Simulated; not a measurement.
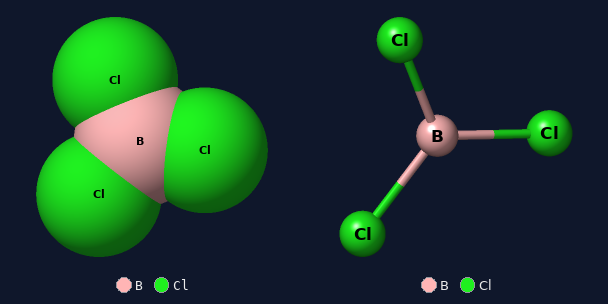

The same structure drawn twice, from different directions.

Count the atoms of each element.

Answer. BCl₃, 4 atoms: 1 boron and 3 chlorine.

How many atoms are distinct by symmetry?

Answer. 2: 1 B, 3 Cl.

The parts below concern this one geometry. Atoms keep their numbers from picture to picture. The geometry was computed by an optimisation with PBE0-D4/def2-TZVP.

**Shape**

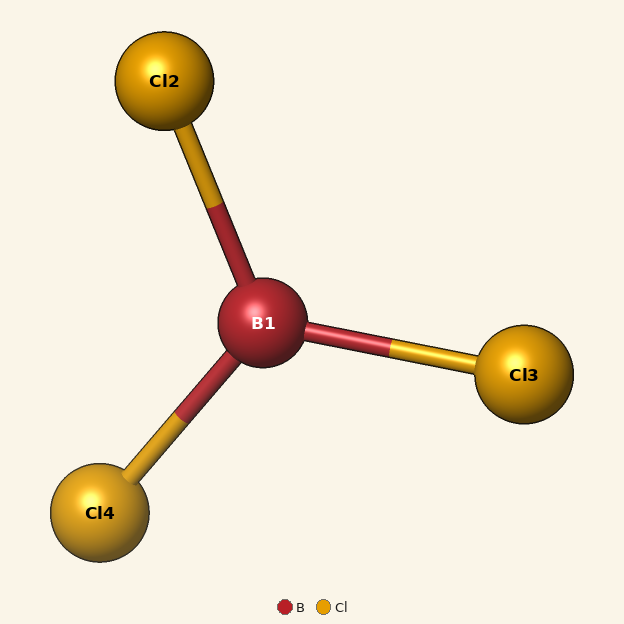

Numbered structure.

Which atoms are bonded, and how long are the bonds?

| bond | length (Å) |
| --- | --- |
| B1–Cl2 | 1.737 |
| B1–Cl3 | 1.737 |
| B1–Cl4 | 1.737 |

**Electronic properties**

Method: CCSD(T)/CBS estimate, frozen core: CCSD(T) correlation extrapolated from def2-TZVPP and def2-QZVPP.

Give the T1 diagnostic at this level.

Answer. 0.011.

**Thermal motion**

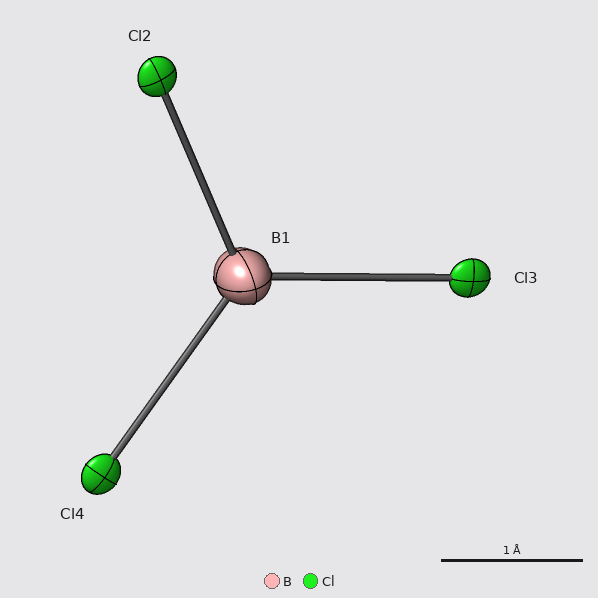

Displacement ellipsoids at the 50 % level, enlarged 3 times, from the internal vibrations of the free molecule (harmonic, no overall translation or rotation; no half-axis is drawn under 0.075 Å). Vibrations computed with RKS PBE0-D4/def2-TZVP. Temperature: 200 K.

Which atom moves most?

Answer. B1, with U_eq = 0.0023 Å².

Give the displacement parameters, one line for each set of equivalent atoms.

```tsv
atom	U_eq (Å²)	rms amplitudes (Å)
B1	0.0023	0.043, 0.043, 0.058
Cl2, Cl3, Cl4	0.00069	0.006, 0.031, 0.033
```

**Charges**

The questions are on Mulliken charges. Properties computed with RKS PBE0-D4/def2-TZVP.

Give the Mulliken charges atom by atom.

```json
{"atom": "B1", "value (e)": "0.23"}
{"atom": "Cl2", "value (e)": "−0.08"}
{"atom": "Cl3", "value (e)": "−0.08"}
{"atom": "Cl4", "value (e)": "−0.08"}
```

Mulliken values depend strongly on the basis set and can even reverse the polarity of a bond.

Wall-clock times with 4 atoms in the input, where recorded: PBE0-D4/def2-TZVP relaxation, 6 s; PBE0-D4/def2-TZVP vibrational analysis, 20 s. They ran on 4 threads of AMD EPYC 7R13. Launch command: `dft run in.yaml --threads 4 --pin off --events-out ev --progress --plain --max-ram 66560MiB --backend cpu`. This isn't a like-for-like benchmark. The hosts were shared, and the program was a development build.
